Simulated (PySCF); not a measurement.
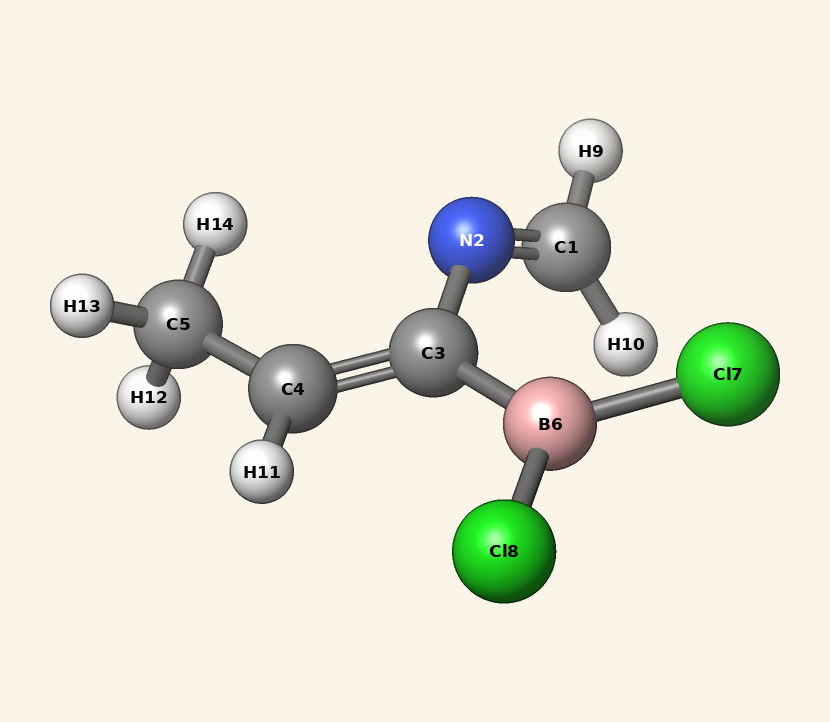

The geometry was computed by an optimisation with GFN2-xTB. No frequency run is at hand to confirm it as a minimum. Properties computed with B3LYP/pcJ-1 indirect spin-spin coupling, non-relativistic, gas phase (PySCF 2.14.0). Isotopes: 11B, 13C, 1H, 15N.

Give the spin–spin coupling constants of these pairs, with the number of bonds between them: C1/N2, N2/C3, C3/B6, N2/H10, N2/H9, N2/C4, C4/B6, C1/B6, N2/C5, N2/H11, C5/B6, B6/H11.

| pair | bonds apart | J (Hz) |
| --- | --- | --- |
| C1, N2 | 1 | −10.6 |
| N2, C3 | 1 | −0.8 |
| C3, B6 | 1 | 90.7 |
| N2, H10 | 2 | 4.1 |
| N2, H9 | 2 | −11.7 |
| N2, C4 | 2 | −5.5 |
| C4, B6 | 2 | 6.9 |
| C1, B6 | 3 | 3.5 |
| N2, C5 | 3 | −3.4 |
| N2, H11 | 3 | −3.6 |
| C5, B6 | 3 | 4.3 |
| B6, H11 | 3 | 6.0 |

The geometry is semi-empirical. Around B such bond lengths and angles can be off by a tenth of an ångström or more and by several degrees, and values that hang on the shape move with them.

Run time: the B3LYP/pcJ-1 indirect spin-spin coupling run behind this (14 atoms in its input) took 2.8 min on one thread of Arm Neoverse N1, with a peak memory of 1.1 GiB. The host was shared with other jobs.
